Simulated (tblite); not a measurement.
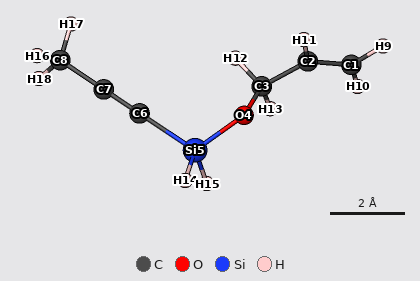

*The starting structure (ball-and-stick view, seen at an oblique angle; atoms are numbered from 1 in the order of the input).*

Geometry relaxation, with input and output: C₆H₁₀OSi (part 1 of 2)

C₆H₁₀OSi, SMILES C=CCO[SiH2]C#CC, computed with GFN2-xTB geometry optimisation, gas phase (tblite 0.8.0).

It belongs to a series of runs on one base structure; here: constitutional isomer.

**Input**
```
{"job": {"kind": "relax", "xc": "GFN2-xTB", "basis": "xTB"}, "charge": 0, "multiplicity": 1}
C     -3.854400     0.770200     0.448100
C     -2.687600     0.902900    -0.181800
C     -1.443200     0.108100     0.166400
O     -1.040100    -0.540100    -1.033200
Si     0.265000    -1.577900    -0.928100
C      1.839800    -0.701700    -0.438500
C      2.854500    -0.130700    -0.117300
C      4.089500     0.562600     0.279800
H     -4.708900     1.372600     0.147500
H     -4.015600     0.066500     1.264800
H     -2.588900     1.613200    -0.986100
H     -0.679900     0.804300     0.507200
H     -1.666100    -0.611800     0.970900
H      0.450000    -2.233000    -2.255900
H     -0.050000    -2.623000     0.061100
H      4.693400     0.786200    -0.589700
H      3.856500     1.502900     0.787100
H      4.677200    -0.065000     0.955000
```

The first line tells a small driver script what to run in tblite; the rest is the geometry in Å.

Run on 1 CPU thread, shared host.

Run as:
```bash
OMP_NUM_THREADS=1 python <driver script> task.json out
```

**What the program printed**
```
step      E/eV     max force
  0    -644.41502    1.524
  1    -644.48076    0.894
  2    -644.49780    1.780
  3    -644.52027    0.627
  4    -644.53180    0.518
  5    -644.54117    0.301
  6    -644.55491    0.294
  7    -644.56156    0.284
  8    -644.57180    0.205
  9    -644.57709    0.153
 10    -644.58205    0.185
 11    -644.58606    0.183
 12    -644.58975    0.155
 13    -644.59220    0.114
 14    -644.59384    0.099
 15    -644.59499    0.089
 16    -644.59597    0.065
 17    -644.59708    0.084
 18    -644.59862    0.098
 19    -644.60051    0.114
 20    -644.60220    0.096
 21    -644.60332    0.091
 22    -644.60416    0.081
 23    -644.60513    0.088
 24    -644.60621    0.099
 25    -644.60707    0.073
 26    -644.60766    0.054
 27    -644.60823    0.059
 28    -644.60890    0.080
 29    -644.60961    0.081
 30    -644.61021    0.058
 31    -644.61071    0.067
 32    -644.61124    0.066
 33    -644.61180    0.068
 34    -644.61223    0.067
 35    -644.61249    0.054
 36    -644.61268    0.040
 37    -644.61285    0.032
 38    -644.61297    0.024
 39    -644.61303    0.019
 40    -644.61307    0.018
 41    -644.61312    0.020
 42    -644.61318    0.021
 43    -644.61322    0.020
 44    -644.61326    0.018
 45    -644.61331    0.022
 46    -644.61337    0.029
 47    -644.61343    0.023
 48    -644.61348    0.016
 49    -644.61351    0.014
 50    -644.61354    0.016
 51    -644.61358    0.025
 52    -644.61364    0.027
 53    -644.61372    0.023
 54    -644.61381    0.029
 55    -644.61390    0.031
 56    -644.61401    0.029
 57    -644.61412    0.021
 58    -644.61419    0.016
 59    -644.61424    0.016
 60    -644.61427    0.018
 61    -644.61432    0.018
 62    -644.61439    0.021
 63    -644.61449    0.026
 64    -644.61461    0.029
 65    -644.61472    0.024
 66    -644.61482    0.020
 67    -644.61488    0.018
 68    -644.61492    0.014
 69    -644.61496    0.013
 70    -644.61499    0.011
 71    -644.61503    0.015
 72    -644.61509    0.018
 73    -644.61515    0.019
 74    -644.61520    0.014
 75    -644.61523    0.013
 76    -644.61525    0.014
 77    -644.61528    0.015
 78    -644.61531    0.012
 79    -644.61534    0.010
 80    -644.61536    0.010
 81    -644.61538    0.011
 82    -644.61541    0.015
 83    -644.61544    0.011
 84    -644.61546    0.012
 85    -644.61548    0.011
 86    -644.61549    0.011
 87    -644.61551    0.014
 88    -644.61553    0.011
 89    -644.61554    0.006
```

**Trajectory as extended XYZ (Å, eV, eV/Å), 27 of the 90 frames kept, from step=0 to step=89**
```
18
Properties=species:S:1:pos:R:3:forces:R:3 step=0 energy=-644.41502
C    -3.8544    0.7702    0.4481    0.3260   0.0750  -0.3210
C    -2.6876    0.9029   -0.1818   -0.4910  -0.3580   0.9130
C    -1.4432    0.1081    0.1664   -1.0800   0.2500  -0.8030
O    -1.0401   -0.5401   -1.0332    1.1320  -0.6030   0.8230
Si    0.2650   -1.5779   -0.9281   -0.1780   0.0180  -0.5870
C     1.8398   -0.7017   -0.4385   -0.1440  -0.0010   0.0290
C     2.8545   -0.1307   -0.1173    0.4520   0.2840   0.1860
C     4.0895    0.5626    0.2798   -0.5940  -0.3120   0.0790
H    -4.7089    1.3726    0.1475    0.2310  -0.2340   0.1730
H    -4.0156    0.0665    1.2648    0.1280   0.2860  -0.3360
H    -2.5889    1.6132   -0.9861    0.1290  -0.0470  -0.0860
H    -0.6799    0.8043    0.5072    0.3180   0.0240   0.0520
H    -1.6661   -0.6118    0.9709    0.1120   0.1020  -0.2570
H     0.4500   -2.2330   -2.2559   -0.2480   0.5090   0.4000
H    -0.0500   -2.6230    0.0611    0.0650   0.1330   0.0860
H     4.6934    0.7862   -0.5897    0.0610   0.0020  -0.2500
H     3.8565    1.5029    0.7871   -0.0730  -0.1440  -0.0420
H     4.6772   -0.0650    0.9550   -0.1460   0.0160  -0.0570
18
Properties=species:S:1:pos:R:3:forces:R:3 step=3 energy=-644.52027
C    -3.8596    0.7694    0.4463    0.4930   0.0830  -0.3170
C    -2.6935    0.9019   -0.1701   -0.4470  -0.0730   0.0920
C    -1.4700    0.1158    0.1454    0.3530  -0.0240   0.1760
O    -0.9981   -0.5602   -0.9986    0.0380   0.0590   0.0730
Si    0.2701   -1.5813   -0.9432    0.3620  -0.1370   0.3450
C     1.8381   -0.6991   -0.4359    0.3480   0.1950   0.1270
C     2.8583   -0.1270   -0.1134   -0.5380  -0.2890  -0.1430
C     4.0753    0.5549    0.2787    0.1330   0.0720  -0.0510
H    -4.7005    1.3642    0.1550   -0.1970   0.1140   0.0130
H    -4.0098    0.0781    1.2508    0.0050  -0.1360   0.1400
H    -2.5844    1.6038   -0.9818    0.0310   0.0330  -0.0920
H    -0.6756    0.7993    0.5048   -0.1450  -0.0930  -0.0880
H    -1.6619   -0.6048    0.9555   -0.0550   0.0560  -0.1190
H     0.4365   -2.2080   -2.2426   -0.1830   0.2370  -0.1730
H    -0.0451   -2.6151    0.0642    0.1260   0.0790   0.0390
H     4.6907    0.7840   -0.5958   -0.1240  -0.0670   0.0010
H     3.8515    1.4957    0.7853   -0.0950  -0.0600  -0.0090
H     4.6691   -0.0653    0.9526   -0.1050  -0.0480  -0.0140
18
Properties=species:S:1:pos:R:3:forces:R:3 step=7 energy=-644.56156
C    -3.8568    0.7706    0.4377    0.1860  -0.0060  -0.0780
C    -2.6945    0.8946   -0.1823   -0.1850   0.0110  -0.0370
C    -1.4610    0.1158    0.1445    0.0320  -0.0700   0.0000
O    -0.9607   -0.5697   -0.9755   -0.0820   0.0610  -0.1140
Si    0.3041   -1.5952   -0.9167   -0.1500  -0.0100  -0.1110
C     1.8428   -0.6981   -0.4293   -0.1160  -0.1640  -0.0190
C     2.8532   -0.1280   -0.1107    0.2320   0.1150   0.0640
C     4.0690    0.5521    0.2733    0.0500   0.0380   0.0270
H    -4.7117    1.3681    0.1641    0.0590  -0.0230   0.0190
H    -4.0017    0.0754    1.2498    0.0300   0.0080  -0.0360
H    -2.5786    1.6008   -0.9918    0.0010  -0.0110  -0.0690
H    -0.6803    0.7991    0.5000    0.0260   0.1190   0.0810
H    -1.6697   -0.6011    0.9429   -0.0520  -0.0590   0.1280
H     0.4002   -2.1541   -2.2579   -0.1020   0.1660  -0.0400
H    -0.0214   -2.6093    0.0821    0.1180  -0.1690   0.1950
H     4.6743    0.7741   -0.6055   -0.0260  -0.0110  -0.0220
H     3.8341    1.4854    0.7830   -0.0260   0.0480   0.0050
H     4.6500   -0.0742    0.9493    0.0050  -0.0430   0.0070
18
Properties=species:S:1:pos:R:3:forces:R:3 step=10 energy=-644.58205
C    -3.8482    0.7696    0.4294   -0.0170  -0.0130   0.0080
C    -2.6948    0.8877   -0.2016    0.0880   0.0290   0.0170
C    -1.4569    0.1120    0.1445   -0.0700   0.0740   0.0330
O    -0.9477   -0.5678   -0.9730   -0.0910   0.0070   0.0830
Si    0.3052   -1.6071   -0.9076   -0.0740   0.0160   0.0480
C     1.8503   -0.7114   -0.4208    0.0320  -0.0820   0.0150
C     2.8571   -0.1270   -0.1076   -0.1470  -0.1050  -0.0410
C     4.0699    0.5548    0.2748   -0.0390  -0.0200  -0.0030
H    -4.7089    1.3666    0.1730    0.0680  -0.0150  -0.0370
H    -3.9898    0.0749    1.2427    0.0560  -0.0020  -0.0270
H    -2.5748    1.5967   -1.0104   -0.0060  -0.0770  -0.0260
H    -0.6839    0.8125    0.5076   -0.1140  -0.0820   0.0150
H    -1.6808   -0.6044    0.9494    0.0500   0.0850  -0.0580
H     0.3587   -2.0922   -2.2770   -0.0510   0.0360  -0.0190
H     0.0152   -2.6265    0.1188    0.1110   0.0150  -0.0680
H     4.6614    0.7671   -0.6156    0.0480   0.0420   0.0560
H     3.8202    1.4860    0.7822    0.0830   0.0320  -0.0010
H     4.6392   -0.0852    0.9483    0.0740   0.0610   0.0050
18
Properties=species:S:1:pos:R:3:forces:R:3 step=14 energy=-644.59384
C    -3.8419    0.7677    0.4241   -0.0160   0.0190   0.0000
C    -2.6906    0.8909   -0.2073   -0.0550   0.0130   0.0030
C    -1.4641    0.1177    0.1486    0.0290  -0.0190   0.0230
O    -0.9569   -0.5682   -0.9608   -0.0030  -0.0450   0.0050
Si    0.2919   -1.6092   -0.9017    0.0450   0.0160  -0.0530
C     1.8516   -0.7383   -0.4162    0.0020  -0.0100  -0.0030
C     2.8493   -0.1368   -0.1073    0.0610   0.0160   0.0370
C     4.0631    0.5521    0.2749    0.0070  -0.0060  -0.0050
H    -4.6985    1.3646    0.1686   -0.0560   0.0130  -0.0470
H    -3.9729    0.0727    1.2366    0.0190  -0.0070   0.0290
H    -2.5732    1.5825   -1.0285    0.0060  -0.0020  -0.0410
H    -0.6985    0.8128    0.5183    0.0680   0.0500   0.0260
H    -1.6823   -0.5950    0.9508   -0.0560  -0.0130   0.0800
H     0.3257   -2.0520   -2.2875   -0.0440  -0.0050   0.0240
H     0.0545   -2.6363    0.1265    0.0130  -0.0130  -0.0700
H     4.6617    0.7704   -0.6100   -0.0110  -0.0010   0.0060
H     3.8270    1.4895    0.7805   -0.0100  -0.0350  -0.0110
H     4.6455   -0.0788    0.9476   -0.0010   0.0300  -0.0020
18
Properties=species:S:1:pos:R:3:forces:R:3 step=17 energy=-644.59708
C    -3.8445    0.7699    0.4231    0.0200   0.0130  -0.0250
C    -2.6925    0.8931   -0.2088    0.0130  -0.0200  -0.0040
C    -1.4638    0.1187    0.1542   -0.0240   0.0240   0.0470
O    -0.9597   -0.5746   -0.9526   -0.0140   0.0250   0.0540
Si    0.2953   -1.6074   -0.9044   -0.0090   0.0050  -0.0090
C     1.8559   -0.7457   -0.4144    0.0250   0.0290  -0.0090
C     2.8507   -0.1408   -0.1034    0.0260  -0.0100   0.0010
C     4.0619    0.5502    0.2741    0.0570   0.0270   0.0210
H    -4.7034    1.3650    0.1606    0.0010  -0.0560   0.0050
H    -3.9651    0.0724    1.2383   -0.0220   0.0770  -0.0260
H    -2.5720    1.5765   -1.0390   -0.0120  -0.0320   0.0260
H    -0.6955    0.8170    0.5238   -0.0130  -0.0370  -0.0180
H    -1.6898   -0.5914    0.9603   -0.0100   0.0440   0.0200
H     0.3089   -2.0413   -2.2892   -0.0190  -0.0270  -0.0520
H     0.0686   -2.6402    0.1162   -0.0010  -0.0550  -0.0310
H     4.6607    0.7714   -0.6080    0.0010  -0.0070  -0.0520
H     3.8274    1.4861    0.7788   -0.0480   0.0360   0.0200
H     4.6482   -0.0726    0.9477    0.0290  -0.0350   0.0340
18
Properties=species:S:1:pos:R:3:forces:R:3 step=21 energy=-644.60332
C    -3.8469    0.7773    0.4148   -0.0130  -0.0250  -0.0020
C    -2.6926    0.8944   -0.2113    0.0320   0.0070   0.0010
C    -1.4687    0.1251    0.1763    0.0080  -0.0130  -0.0250
O    -0.9690   -0.5838   -0.9219    0.0390  -0.0090   0.0020
Si    0.2988   -1.6015   -0.9142   -0.0020  -0.0320   0.0320
C     1.8691   -0.7529   -0.4158   -0.0220   0.0400  -0.0430
C     2.8637   -0.1515   -0.0948   -0.0120  -0.0190  -0.0340
C     4.0718    0.5517    0.2785   -0.0330  -0.0180   0.0050
H    -4.7152    1.3512    0.1415   -0.0010  -0.0150  -0.0220
H    -3.9568    0.0922    1.2391   -0.0650   0.0340   0.0540
H    -2.5719    1.5565   -1.0563    0.0190   0.0120  -0.0130
H    -0.6916    0.8181    0.5334   -0.0370   0.0050   0.0250
H    -1.7081   -0.5716    0.9900    0.0300   0.0290   0.0170
H     0.2700   -2.0285   -2.3045    0.0190   0.0320  -0.0010
H     0.0970   -2.6644    0.0813   -0.0010  -0.0420  -0.0140
H     4.6596    0.7723   -0.6137    0.0000  -0.0020   0.0450
H     3.8185    1.4867    0.7792    0.0210  -0.0070  -0.0110
H     4.6635   -0.0650    0.9556    0.0170   0.0240  -0.0170
18
Properties=species:S:1:pos:R:3:forces:R:3 step=24 energy=-644.60621
C    -3.8481    0.7768    0.4101    0.0100   0.0110   0.0070
C    -2.6900    0.8953   -0.2113   -0.0960  -0.0240  -0.0010
C    -1.4698    0.1267    0.1828    0.0340   0.0000   0.0280
O    -0.9663   -0.5886   -0.9073   -0.0130  -0.0110  -0.0340
Si    0.3004   -1.6048   -0.9142    0.0180  -0.0250  -0.0470
C     1.8695   -0.7483   -0.4248   -0.0420  -0.0160  -0.0320
C     2.8683   -0.1584   -0.0969    0.0180   0.0260   0.0090
C     4.0721    0.5499    0.2812    0.0010  -0.0040  -0.0180
H    -4.7196    1.3416    0.1296    0.0030   0.0230  -0.0510
H    -3.9658    0.1089    1.2477   -0.0130   0.0050   0.0210
H    -2.5690    1.5490   -1.0633    0.0090  -0.0050   0.0030
H    -0.6960    0.8185    0.5407    0.0460   0.0800   0.0270
H    -1.7099   -0.5577    1.0047    0.0010  -0.0460   0.0250
H     0.2587   -2.0193   -2.3109    0.0280   0.0450   0.0440
H     0.1070   -2.6830    0.0638    0.0040  -0.0460   0.0170
H     4.6596    0.7723   -0.6099    0.0130   0.0080   0.0090
H     3.8171    1.4867    0.7782    0.0000  -0.0230  -0.0030
H     4.6732   -0.0591    0.9570   -0.0230   0.0030  -0.0050
18
Properties=species:S:1:pos:R:3:forces:R:3 step=27 energy=-644.60823
C    -3.8511    0.7781    0.4079   -0.0240   0.0190   0.0080
C    -2.6928    0.8918   -0.2131    0.0410  -0.0310   0.0190
C    -1.4678    0.1289    0.1916   -0.0120   0.0170   0.0210
O    -0.9654   -0.5934   -0.8965   -0.0070   0.0120   0.0520
Si    0.3024   -1.6101   -0.9158   -0.0270   0.0170   0.0380
C     1.8697   -0.7466   -0.4336    0.0290  -0.0060   0.0100
C     2.8705   -0.1631   -0.0982   -0.0310   0.0030  -0.0120
C     4.0722    0.5481    0.2812    0.0060   0.0050  -0.0130
H    -4.7227    1.3368    0.1140    0.0090   0.0180  -0.0340
H    -3.9726    0.1226    1.2559    0.0020   0.0120  -0.0160
H    -2.5661    1.5407   -1.0698   -0.0190  -0.0460   0.0320
H    -0.6957    0.8277    0.5493   -0.0140   0.0010  -0.0270
H    -1.7115   -0.5514    1.0186    0.0310  -0.0110  -0.0260
H     0.2495   -2.0030   -2.3145    0.0330   0.0070  -0.0250
H     0.1194   -2.7032    0.0521    0.0110   0.0050  -0.0160
H     4.6610    0.7732   -0.6072    0.0190   0.0090  -0.0260
H     3.8150    1.4840    0.7773   -0.0160  -0.0030   0.0080
H     4.6774   -0.0549    0.9579   -0.0310  -0.0280   0.0070
18
Properties=species:S:1:pos:R:3:forces:R:3 step=31 energy=-644.61071
C    -3.8573    0.7833    0.4063    0.0090  -0.0120  -0.0090
C    -2.6938    0.8828   -0.2071   -0.0100   0.0330   0.0160
C    -1.4667    0.1329    0.2071    0.0010  -0.0310   0.0020
O    -0.9655   -0.5966   -0.8753    0.0060  -0.0010  -0.0310
Si    0.3008   -1.6121   -0.9132    0.0300   0.0130  -0.0260
C     1.8714   -0.7474   -0.4428    0.0000  -0.0260   0.0330
C     2.8707   -0.1642   -0.1032    0.0240   0.0190  -0.0260
C     4.0729    0.5469    0.2776   -0.0110   0.0040   0.0040
H    -4.7235    1.3365    0.0861    0.0090   0.0050   0.0060
H    -3.9839    0.1425    1.2636   -0.0340   0.0070   0.0060
H    -2.5668    1.5202   -1.0701    0.0050  -0.0130  -0.0370
H    -0.6977    0.8401    0.5535   -0.0100  -0.0120   0.0020
H    -1.7042   -0.5481    1.0325    0.0130   0.0040   0.0660
H     0.2518   -1.9839   -2.3201    0.0110   0.0120   0.0110
H     0.1332   -2.7255    0.0339    0.0010   0.0240  -0.0060
H     4.6669    0.7762   -0.6079   -0.0180  -0.0110   0.0170
H     3.8097    1.4796    0.7773    0.0020   0.0070  -0.0080
H     4.6732   -0.0569    0.9589   -0.0250  -0.0210  -0.0210
18
Properties=species:S:1:pos:R:3:forces:R:3 step=34 energy=-644.61223
C    -3.8611    0.7853    0.4038    0.0080   0.0070   0.0050
C    -2.6928    0.8811   -0.2006   -0.0410  -0.0400  -0.0340
C    -1.4669    0.1311    0.2180    0.0110   0.0090   0.0070
O    -0.9648   -0.5986   -0.8640   -0.0160  -0.0130  -0.0150
Si    0.3035   -1.6104   -0.9141    0.0070  -0.0120  -0.0390
C     1.8747   -0.7520   -0.4420   -0.0170  -0.0150   0.0160
C     2.8728   -0.1626   -0.1115   -0.0010   0.0090  -0.0010
C     4.0717    0.5470    0.2761    0.0040   0.0050  -0.0020
H    -4.7226    1.3370    0.0688   -0.0020   0.0050   0.0150
H    -3.9971    0.1572    1.2690   -0.0220   0.0030   0.0030
H    -2.5668    1.5030   -1.0758    0.0230  -0.0090  -0.0060
H    -0.7016    0.8446    0.5559    0.0360   0.0020   0.0270
H    -1.6965   -0.5441    1.0517   -0.0050   0.0130   0.0120
H     0.2551   -1.9696   -2.3241    0.0030   0.0130   0.0050
H     0.1431   -2.7350    0.0197   -0.0070   0.0180   0.0070
H     4.6683    0.7766   -0.6066    0.0090   0.0040   0.0010
H     3.8062    1.4784    0.7762    0.0110   0.0090   0.0020
H     4.6661   -0.0627    0.9565   -0.0010  -0.0080  -0.0010
18
Properties=species:S:1:pos:R:3:forces:R:3 step=38 energy=-644.61297
C    -3.8628    0.7870    0.4033   -0.0060  -0.0030  -0.0030
C    -2.6947    0.8742   -0.2027    0.0200   0.0060   0.0110
C    -1.4658    0.1311    0.2230   -0.0030  -0.0070  -0.0040
O    -0.9660   -0.6016   -0.8589    0.0010  -0.0040   0.0110
Si    0.3045   -1.6105   -0.9174   -0.0080   0.0040   0.0130
C     1.8753   -0.7563   -0.4383    0.0020   0.0130   0.0000
C     2.8723   -0.1608   -0.1151   -0.0080   0.0030   0.0070
C     4.0714    0.5474    0.2749    0.0000  -0.0020  -0.0020
H    -4.7227    1.3385    0.0638   -0.0010   0.0040   0.0040
H    -4.0055    0.1642    1.2716    0.0010   0.0070   0.0010
H    -2.5635    1.4924   -1.0801    0.0000  -0.0180  -0.0030
H    -0.6993    0.8458    0.5604   -0.0060  -0.0110  -0.0100
H    -1.6940   -0.5397    1.0610   -0.0050   0.0010  -0.0070
H     0.2555   -1.9594   -2.3283    0.0010   0.0010  -0.0230
H     0.1476   -2.7361    0.0152   -0.0110   0.0020   0.0030
H     4.6703    0.7774   -0.6061    0.0060   0.0020   0.0020
H     3.8066    1.4790    0.7759    0.0130  -0.0030   0.0010
H     4.6622   -0.0663    0.9550    0.0030   0.0070  -0.0010
18
Properties=species:S:1:pos:R:3:forces:R:3 step=41 energy=-644.61312
C    -3.8637    0.7874    0.4027    0.0060   0.0030   0.0010
C    -2.6941    0.8732   -0.2012   -0.0130   0.0060   0.0020
C    -1.4658    0.1305    0.2247   -0.0010  -0.0060   0.0070
O    -0.9669   -0.6032   -0.8560   -0.0070  -0.0040  -0.0130
Si    0.3042   -1.6101   -0.9182    0.0090  -0.0070  -0.0130
C     1.8749   -0.7553   -0.4383   -0.0080   0.0060  -0.0030
C     2.8720   -0.1600   -0.1151    0.0050   0.0070   0.0050
C     4.0718    0.5474    0.2745    0.0040   0.0020   0.0010
H    -4.7231    1.3389    0.0619    0.0040   0.0030  -0.0020
H    -4.0084    0.1680    1.2730    0.0060   0.0020   0.0040
H    -2.5626    1.4871   -1.0813    0.0000  -0.0050  -0.0090
H    -0.6989    0.8447    0.5606    0.0030   0.0030  -0.0040
H    -1.6939   -0.5382    1.0636   -0.0080  -0.0160   0.0080
H     0.2566   -1.9581   -2.3313   -0.0010   0.0120   0.0110
H     0.1465   -2.7370    0.0122   -0.0070  -0.0040   0.0050
H     4.6720    0.7781   -0.6056   -0.0010  -0.0040  -0.0020
H     3.8085    1.4789    0.7761    0.0060   0.0030   0.0020
H     4.6625   -0.0660    0.9548    0.0040  -0.0010   0.0000
18
Properties=species:S:1:pos:R:3:forces:R:3 step=44 energy=-644.61326
C    -3.8638    0.7879    0.4029    0.0020   0.0090   0.0080
C    -2.6940    0.8726   -0.2005    0.0000  -0.0130  -0.0120
C    -1.4661    0.1287    0.2255   -0.0050  -0.0040  -0.0050
O    -0.9684   -0.6050   -0.8566   -0.0040  -0.0030   0.0030
Si    0.3044   -1.6107   -0.9191   -0.0030   0.0070   0.0080
C     1.8737   -0.7531   -0.4376    0.0010   0.0070   0.0000
C     2.8709   -0.1578   -0.1141    0.0010  -0.0010  -0.0030
C     4.0725    0.5478    0.2743    0.0000   0.0010   0.0050
H    -4.7224    1.3407    0.0620    0.0020   0.0000  -0.0050
H    -4.0091    0.1700    1.2740    0.0060   0.0030   0.0050
H    -2.5618    1.4823   -1.0834   -0.0030   0.0030  -0.0020
H    -0.6984    0.8433    0.5594   -0.0040  -0.0110   0.0030
H    -1.6950   -0.5403    1.0647    0.0040  -0.0030  -0.0060
H     0.2579   -1.9548   -2.3330    0.0010   0.0050   0.0110
H     0.1434   -2.7363    0.0135    0.0020   0.0040  -0.0090
H     4.6731    0.7778   -0.6058   -0.0070  -0.0070  -0.0030
H     3.8118    1.4795    0.7766    0.0010   0.0080   0.0010
H     4.6626   -0.0663    0.9544    0.0040  -0.0060   0.0000
```

The GFN2-xTB geometry optimisation behind this (18 atoms in its input) needed 1.1 s (wall time) on one thread of Arm Neoverse N1, with a peak memory of 0.18 GiB. The machine was shared with other jobs, which can slow a run.
